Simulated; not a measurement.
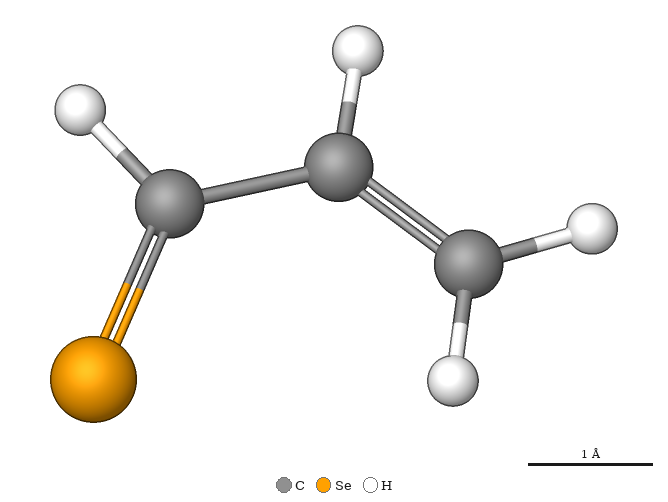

Starting geometry of the run.

The calculation was set up as follows.

```yaml
crystal:
  periodic: [false, false, false]
  atoms:
    - {symbol: C, position_ang: [-0.057907, 1.240879, 0.093746]}
    - {symbol: C, position_ang: [0.408080, 0.019238, 0.368539]}
    - {symbol: C, position_ang: [-0.062848, -1.207382, -0.236293]}
    - {symbol: Se, position_ang: [-1.328389, -1.405822, -1.450011]}
    - {symbol: H, position_ang: [-0.851816, 1.379226, -0.632803]}
    - {symbol: H, position_ang: [0.343697, 2.117204, 0.587142]}
    - {symbol: H, position_ang: [1.204037, -0.091435, 1.100663]}
    - {symbol: H, position_ang: [0.437246, -2.108909, 0.113117]}
basis:
  gaussian: {orbitals: def2-SVP}
hamiltonian: {xc: {name: r2SCAN}}
correlation: {method: rpa}
md: {timestep: 0.5 fs, n_steps: 20, ensemble: nve, temperature: 1000, initial_velocities: maxwell_boltzmann, seed: 146}
```

It was started with:

```sh
dft run in.yaml --threads 2 --pin off --events-out ev --progress --plain --max-ram 4352MiB
```

Output:

```
Error: forces are implemented only for Hartree–Fock and Kohn–Sham states of molecules, for MP2, coupled cluster and FCI on these and for active spaces without a correction or with SC-NEVPT2: ask for no forces
```

The input was rejected before any iteration.

Cost: the calculation behind this (8 atoms in its input) lasted 0.05 s of wall time on 2 threads of Intel Xeon 6975P-C. The host was shared, so the time is rough. The program was a development build.
